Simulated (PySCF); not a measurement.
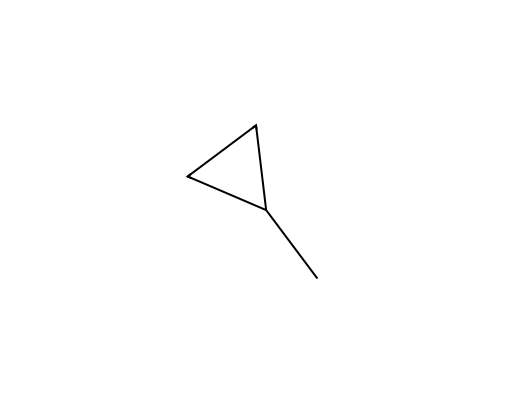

(Drawn from a calculation with PySCF.)

A structural formula.

Question: Write the SMILES.

Answer: CC1CC1

Question: Give the formula, hydrogens included.

Answer: C4H8.

Question: An optimisation with PBE0-D3(BJ)/def2-SVP gave a structure of which point group?

Answer: Cs.

Time and hardware: the PBE0-D3(BJ)/def2-SVP geometry optimisation behind this (12 atoms in its input) took 10 s of wall time on one thread (processor not recorded).
